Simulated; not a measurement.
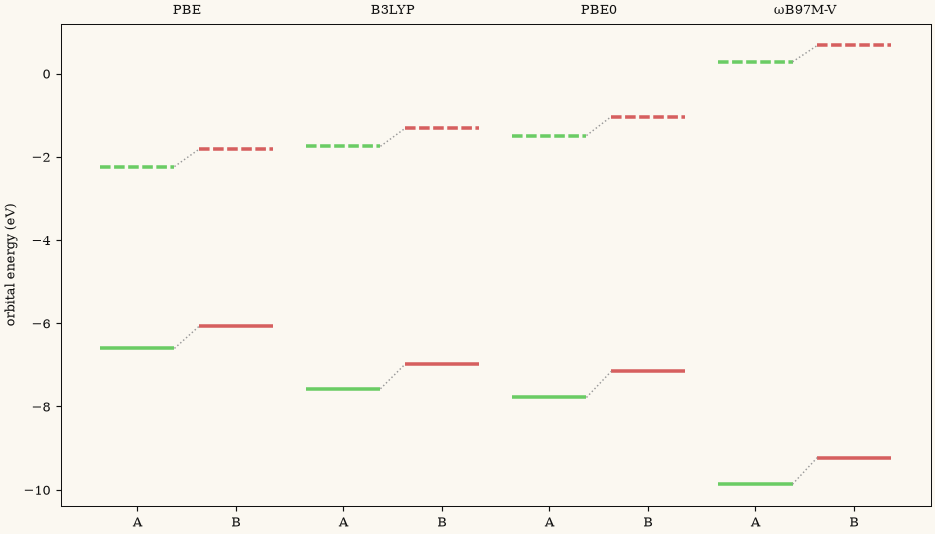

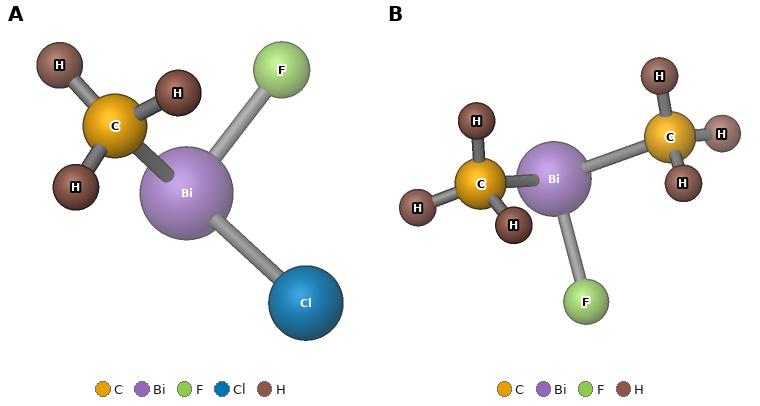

One change: A, CH₃BiClF (SMILES [CH3][Bi]([F])[Cl]), becomes B, C₂H₆BiF (SMILES [CH3][Bi]([CH3])[F]). Cl on Bi is replaced by CH₃. HOMO (solid) and LUMO (dashed) computed in def2-TZVPP at PBE0-D4/def2-TZVP geometries, both minima by their frequencies, gas phase. Empty levels above zero depend strongly on the basis.

What does the change do to HOMO and LUMO?

Answer. PBE: the HOMO rises by 0.53 eV, the LUMO rises by 0.42 eV, and the separation goes from 4.37 to 4.25 eV. B3LYP: the HOMO rises by 0.59 eV, the LUMO rises by 0.43 eV, and the separation goes from 5.83 to 5.67 eV. PBE0: the HOMO rises by 0.63 eV, the LUMO rises by 0.45 eV, and the separation goes from 6.29 to 6.12 eV. ωB97M-V: the HOMO rises by 0.64 eV, the LUMO rises by 0.39 eV, and the separation goes from 10.15 to 9.90 eV.

Do the functionals agree on the effect?

Answer. They agree on the direction for both levels; the HOMO shift lies between 0.53 and 0.64 eV and the LUMO shift between 0.39 and 0.45 eV, while the separations themselves differ by up to 5.8 eV between functionals.

Caveats: core potentials past krypton; spin-orbit coupling is left out, and with Bi it can shift these values.
